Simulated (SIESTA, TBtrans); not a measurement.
# 17 atomic layers of Ge(001), Ge-terminated, between Pd(100) leads (relaxed at zero bias, lead layers held): electron transport, part 3 of 3

Aim: how much does the transmission of 17 atomic layers of Ge(001), Ge-terminated, between Pd(100) leads (relaxed at zero bias, lead layers held) hang on the level of theory, and what does each level cost? The current runs along the third cell vector; the first and last atoms are layers of the leads.

SIESTA 5.4.2 and TBtrans 5.4.2; PBE, numerical atomic orbitals (DZP), PseudoDojo norm-conserving files converted to PSML; other levels are named step by step (the session's first sound run).

So far, conductance (G₀): step 5 (transmission at zero bias, case PBE, DZP, periodic) 0.0600. Also open channels of the lead: step 5 3.16.

In doubt: a PseudoDojo file used here is known to give poor structures and forces (steps 6, 7), which bears on pressures, cells, forces and phonons.

## Step 6: The junction at zero bias, case basis SZP

This step: PBE, numerical atomic orbitals (SZP), PseudoDojo norm-conserving files converted to PSML; periodic run of the junction (SIESTA 5.4.2).

Changed here: basis SZP. A smaller basis is cheaper as a rule and a larger one more complete; the conductance shows what that is worth. The electrode was run again at this level first.

File DEV.fdf:

```
SystemLabel DEV
NumberOfAtoms 43
NumberOfSpecies 2
%block ChemicalSpeciesLabel
  1 46 Pd
  2 32 Ge
%endblock ChemicalSpeciesLabel
LatticeConstant 1.0 Ang
%block LatticeVectors
  3.940000 0.000000 0.000000
  0.000000 3.940000 0.000000
  0.000000 0.000000 50.961237
%endblock LatticeVectors
AtomicCoordinatesFormat Ang
%block AtomicCoordinatesAndAtomicSpecies
  0.000000 0.000000 0.985000 1
  1.970000 1.970000 0.985000 1
  1.970000 0.000000 2.955000 1
  0.000000 1.970000 2.955000 1
  0.000000 0.000000 4.925000 1
  1.970000 1.970000 4.925000 1
  1.970000 0.000000 6.895000 1
  0.000000 1.970000 6.895000 1
  0.000000 -0.000000 8.881829 1
  1.970000 1.970000 8.863488 1
  1.970000 0.000000 10.832276 1
  0.000000 1.970000 10.915145 1
  0.000000 -0.000000 12.444053 2
  1.970000 0.000000 14.133366 2
  1.970000 1.970000 15.612464 2
  -0.000000 1.970000 17.114908 2
  0.000000 -0.000000 18.579608 2
  1.970000 0.000000 20.059058 2
  1.970000 1.970000 21.531969 2
  0.000000 1.970000 23.013082 2
  -0.000000 0.000000 24.493968 2
  1.970000 0.000000 25.975061 2
  1.970000 1.970000 27.457620 2
  -0.000000 1.970000 28.932294 2
  0.000000 0.000000 30.413368 2
  1.970000 -0.000000 31.878955 2
  1.970000 1.970000 33.382077 2
  0.000000 1.970000 34.862058 2
  -0.000000 0.000000 36.549122 2
  1.970000 -0.000000 38.078367 1
  0.000000 1.970000 38.158437 1
  0.000000 0.000000 40.111428 1
  1.970000 1.970000 40.129855 1
  1.970000 -0.000000 42.101596 1
  -0.000000 1.970000 42.086547 1
  0.000000 0.000000 44.066237 1
  1.970000 1.970000 44.066237 1
  1.970000 0.000000 46.036237 1
  0.000000 1.970000 46.036237 1
  0.000000 0.000000 48.006237 1
  1.970000 1.970000 48.006237 1
  1.970000 0.000000 49.976237 1
  0.000000 1.970000 49.976237 1
%endblock AtomicCoordinatesAndAtomicSpecies
XC.Functional GGA
XC.Authors PBE
PAO.BasisSize SZP
PAO.EnergyShift 0.01 Ry
PAO.SplitNorm 0.15
Mesh.Cutoff 300 Ry
ElectronicTemperature 300 K
Spin non-polarized
MaxSCFIterations 200
SCF.MustConverge true
SCF.DM.Tolerance 0.0001
SCF.H.Tolerance 0.001 eV
SCF.Mixer.Method Pulay
SCF.Mixer.Weight 0.05
SCF.Mixer.History 10
WriteMullikenPop 1
%block kgrid.MonkhorstPack
  8 0 0 0.0
  0 8 0 0.0
  0 0 2 0.0
%endblock kgrid.MonkhorstPack
%block TS.Elecs
  Left
  Right
%endblock TS.Elecs
%block TS.Elec.Left
  HS ELEC.TSHS
  DM-init bulk
  chemical-potential Left
  semi-inf-direction -A3
  electrode-position 1
  bulk true
  Eta 0.0001 eV
  Out-of-core true
  tbt.Out-of-core false
%endblock TS.Elec.Left
%block TS.Elec.Right
  HS ELEC.TSHS
  DM-init bulk
  chemical-potential Right
  semi-inf-direction +A3
  electrode-position end -1
  bulk true
  Eta 0.0001 eV
  Out-of-core true
  tbt.Out-of-core false
%endblock TS.Elec.Right
%block TS.ChemPots
  Left
  Right
%endblock TS.ChemPots
%block TS.ChemPot.Left
  mu V/2
  contour.eq
    begin
      C-Left
      T-Left
    end
%endblock TS.ChemPot.Left
%block TS.Contour.C-Left
  part circle
  from -110.0 eV + V/2 to -10 kT + V/2
  points 40
  method g-legendre
%endblock TS.Contour.C-Left
%block TS.Contour.T-Left
  part tail
  from prev to inf
  points 10
  method g-fermi
%endblock TS.Contour.T-Left
%block TS.ChemPot.Right
  mu -V/2
  contour.eq
    begin
      C-Right
      T-Right
    end
%endblock TS.ChemPot.Right
%block TS.Contour.C-Right
  part circle
  from -110.0 eV - V/2 to -10 kT - V/2
  points 40
  method g-legendre
%endblock TS.Contour.C-Right
%block TS.Contour.T-Right
  part tail
  from prev to inf
  points 10
  method g-fermi
%endblock TS.Contour.T-Right
TS.Elecs.Neglect.Principal true
TS.Contours.Eq.Pole 2.5 eV
%block TS.Contours.nEq
  neq
%endblock TS.Contours.nEq
%block TS.Contour.nEq.neq
  part line
  from -|V|/2 - 5 kT to |V|/2 + 5 kT
  delta 0.02 eV
  method mid-rule
%endblock TS.Contour.nEq.neq
Diag.ParallelOverK true
SaveElectrostaticPotential true
DM.UseSaveDM true
SolutionMethod diagon
TS.HS.Save true
```

On the command line:

```
$ OMP_NUM_THREADS=1 mpirun -n 4 siesta DEV.fdf > szp.scf0.out
```

What it wrote:

```text
[...]
initatomlists: Number of atoms, orbitals, and projectors:     43   576   774
siesta: k-grid: Number of k-points = 77
Attempting to read DM from file... Failed...
InitMesh: MESH = 48 x 48 x 540 = 1244160
[...]
iscf     Eharris(eV)        E_KS(eV)     FreeEng(eV)     dDmax    Ef(eV) dHmax(eV)
[...]
scf:   34  -137119.024804  -137119.024820  -137119.165444  0.000051 -4.915369  0.008634
   scf:   35  -137119.024814  -137119.024818  -137119.165445  0.000033 -4.915393  0.002046
   scf:   36  -137119.024806  -137119.024812  -137119.165445  0.000021 -4.915347  0.001424
   scf:   37  -137119.024798  -137119.024805  -137119.165445  0.000055 -4.915267  0.000846
[...]
SCF Convergence by DM+H criterion
max |DM_out - DM_in|         :     0.0000553677
max |H_out - H_in|      (eV) :     0.0008462219
SCF cycle converged after 37 iterations
siesta:         Total = -137119.024805
siesta:         Fermi =      -4.915267
Job completed
```

Run time: 18 min. Hardware: 4 MPI ranks of Intel Xeon Platinum 8175M at 2.50GHz (Skylake/Cascade Lake), shared host; peak memory 1.7 GiB.

This step gave:

```
free energy  : -137119.1654 eV
Fermi energy : -4.915 eV
orbitals     : 576
lead step    : 0.01798 eV
```

Counted from each run's Fermi level, the end layer's on-site energies lie 0.018 eV from those of the bulk electrode, a small step on average. The largest force on an atom between the electrode layers is 0.40 eV/Å.

## Step 7: T(E) at 0 V, case basis SZP

This step: PBE, numerical atomic orbitals (SZP), PseudoDojo norm-conserving files converted to PSML; Hamiltonian of the periodic cell between leads' self-energies (TBtrans 5.4.2).

File TBT.fdf:

```
TS.Voltage 0 eV
TBT.HS DEV.TSHS
%block TBT.k
  14 0 0 0.0
  0 14 0 0.0
  0 0 1 0.0
%endblock TBT.k
%block TBT.Contour.line
  from -1.02 eV to 1.02 eV
  delta 0.04 eV
  method mid-rule
%endblock TBT.Contour.line
TBT.T.Bulk true
TBT.DOS.Gf true
TBT.T.Eig 0
TBT.Elecs.Eta 0.0001 eV
%include DEV.fdf
```

On the command line:

```
$ OMP_NUM_THREADS=1 mpirun -n 4 tbtrans TBT.fdf > szp.tbt0.out
```

What it wrote:

```text
[set-up: chosen lines alone; mixer, timer, moment and ruler lines and repeats of a warning are left out throughout]
                           *  WELCOME TO TBtrans  *
reinit: Reading from file TBT.fdf
reinit: System Label: DEV
tbt: Number of transport k-points = 100
tbt: Electronic temperature (reference)             =  300.0000 K
tbt: No applied bias
tbt:           >> Electrodes <<
tbt: >> Left
tbt:   Chemical shift                               =    0.000000 eV
tbt:   Electronic temperature                       =  300.000000 K
[...]
tbt:   Electronic temperature                       =  300.000000 K
tbt:   Electrode self-energy imaginary Eta          =  0.1000E-03 eV
ts:              >> TBtrans contour <<
 Left principal cell is perfect!
 Right principal cell is perfect!
Region (27): [A]-device
  [ 9 -- 35 ]
  [ 1 -- 8 ]
  [ 9 -- 14 ]
  [ 36 -- 43 ]
  [ 29 -- 35 ]
Region (6): [TRI] device region
tbt: [memory] sum of electrode and sparse: 12.269 MB
tbt: Estimated file size of DEV.TBT.nc: 11.274 MB
[...]
Currents (ensure entire Fermi function window):
Left -> Right, V [V] / I [A]:  0.00000     V /  0.00000     A
Left -> Right, V [V] / P [W]:  0.00000     V /  0.00000     W
```

Run time: 4 min. Hardware: 4 MPI ranks; peak memory 0.24 GiB.

This step gave:

| Item | Value |
| --- | --- |
| transmission at the Fermi level | 0.05963 |
| open channels of the lead | 3.078 |
| conductance | 0.05181 G₀ |
| conductance per area | 2.59e13 S/m² |

One spin. Transmission against energy, zero at the Fermi level:

```csv
energy (eV),transmission
-1.000,0.232
-0.880,0.213
-0.760,0.191
-0.680,0.186
-0.640,0.185
-0.520,0.109
-0.400,0.0630
-0.280,0.0577
-0.160,0.0450
-0.040,0.0539
0.000,0.0596
0.040,0.0409
0.160,0.0512
0.280,0.0234
0.400,0.0266
0.520,0.0434
0.640,0.0641
0.760,0.0998
0.880,0.124
1.000,0.201
```

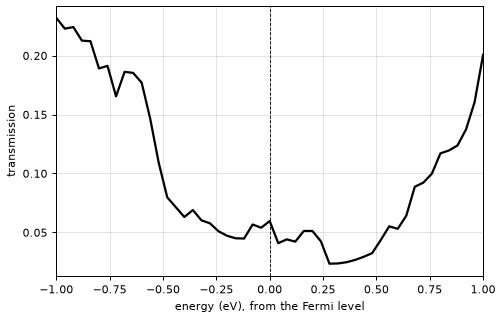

Transmission against energy.

The conductance is 0.0518 G0, 14 % under that of the case PBE, DZP, periodic. That is a thermal mean; T at the Fermi level itself gives 0.0596 G0, and T(E) is not smooth near it. Per area that is a resistance of 0.0387 Ω µm².

## Step 8: Levels compared

This step: transmission of one junction over levels of basis, functional and code, with cost (SIESTA post-processed).

The levels are set side by side. They share one geometry, unless a row names other leads, so they differ by the settings that each row names.

Times from shared hosts. Ladder, by row:

```csv
level,program,"T at E_F, sum over listed spins",conductance (G0),r.m.s. of T(E) from the first row,"core-minutes, all zero-bias steps"
"PBE, DZP, periodic",TBtrans,0.0692,0.05999,0,247.3
basis SZP,TBtrans,0.05963,0.05181,0.01612,89.47
```

1e-10 stands for smaller values and for energies where a level's lead has no channel. The transmission by energy, zero at the Fermi level:

```csv
energy (eV),"PBE, DZP, periodic",basis SZP
-1.000,0.230,0.232
-0.880,0.222,0.213
-0.760,0.207,0.191
-0.640,0.206,0.185
-0.520,0.112,0.109
-0.400,0.0687,0.0630
-0.280,0.0738,0.0577
-0.160,0.0465,0.0450
-0.040,0.0618,0.0539
0.000,0.0692,0.0596
0.040,0.0477,0.0409
0.160,0.0545,0.0512
0.200,0.0804,0.0512
0.280,0.0254,0.0234
0.400,0.0312,0.0266
0.520,0.0790,0.0434
0.640,0.0811,0.0641
0.760,0.126,0.0998
0.880,0.144,0.124
1.000,0.233,0.201
```

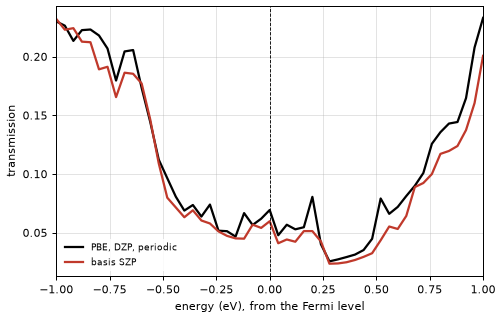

Transmission, plotted against energy.

## Step 9: Summary of results

* conductance, PBE, DZP, periodic: 0.0600 G₀
* conductance, basis SZP: 0.0518 G₀
* largest force component left on a free atom in the relaxation shown, at its settings: 0.0693 eV/Å

In words: The conductance is 0.0600 G0 by PBE, DZP, periodic and spans 0.0518 (basis SZP) to 0.0600 G0 (PBE, DZP, periodic) over the 2 levels of the ladder counted here; side tests aren't counted. So the choice matters moderately. In the case PBE, DZP, periodic the junction passes 1.9 % of what the lead's channels allow. Among rungs that give a conductance the cost spans 89 to 247 core-minutes on shared hosts, where costs within about 30 % count as alike and the number of cycles enters too; no other level comes within 10 % of the conductance by PBE, DZP, periodic. In the case basis SZP T(E) doesn't run one way near the Fermi level; it lies from 0.041 to 0.060 within 0.08 eV. The transverse mesh and the energy step were not refined, so the conductance is not shown to be converged. The join to the bulk electrodes is poor in 1 of the transmission runs shown, as the density of states beside them shows, so differences of a few per cent between cases aren't significant. The barrier is strained to the lead's lattice, with one termination and registry; semilocal functionals give it too small a gap. Of the session's 8 records, 1 is not shown: repeated electrode runs and relaxations, cycles of the same form as earlier ones, some side tests of settings, or summaries that rest on unsound runs.

[Logs are printed without paths, hosts, clocks, repeated set-up lines and the standing remarks that a program may print on its own settings, such as how far it seeks lower states.]

[Hosts, paths, dates, database ids (printed as entryN), source tags and the programs' standing remarks are cut or masked in the printed files.]

[The hand estimate by Mott's formula is printed only where it lies within 25 % of the full integral.]
